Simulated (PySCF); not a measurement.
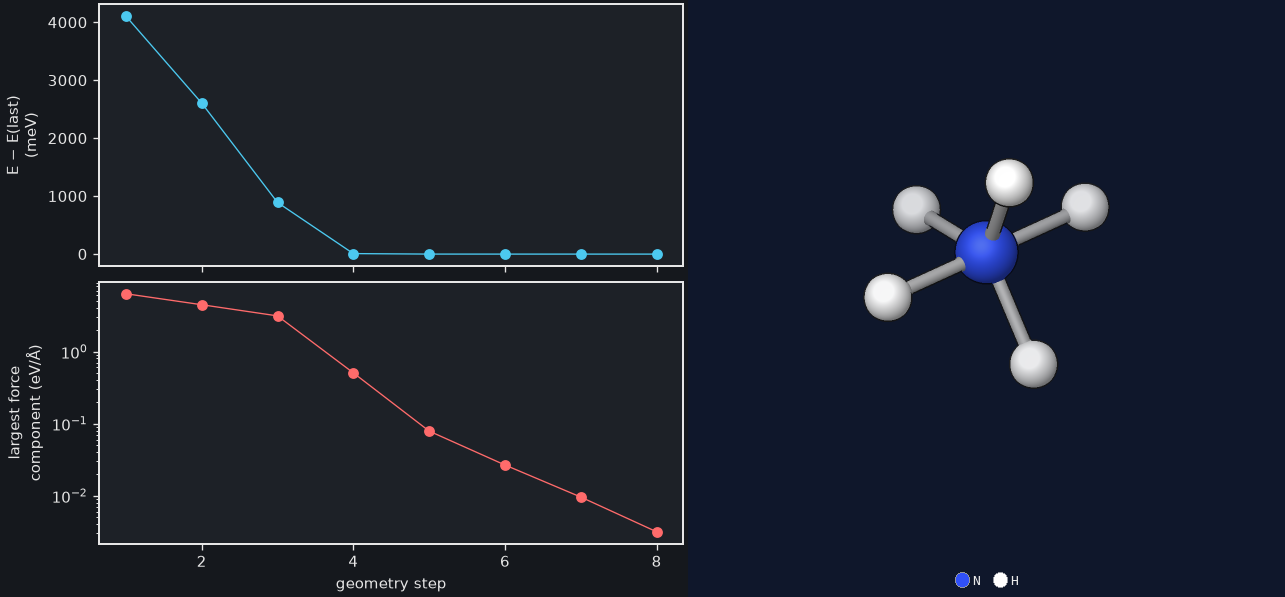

Beside the plot: the molecule at the start.

History of a geometry optimisation. The start has point group D3h, which is kept. A held symmetry can leave a saddle point.

NH5 molecule; RKS-based PBE0, N def2-TZVP, H def2-TZVP; non-relativistic Hamiltonian; density fitting in PySCF.

Question: How did it end, and what did it gain?

Answer: The optimisation met its thresholds at geometry 8, counting the start as the first. The energy fell by about 4100 meV from the first step to the last. The largest force component goes from about 6.3 eV/Å at the start to 3 × 10⁻³ eV/Å at the end.

Question: By which step was nine tenths of the energy gained?

Answer: By step 4 of 8.

Time and hardware: the PySCF run behind this (6 atoms in its input) took 4.6 s (wall time) on 4 threads (processor not recorded).
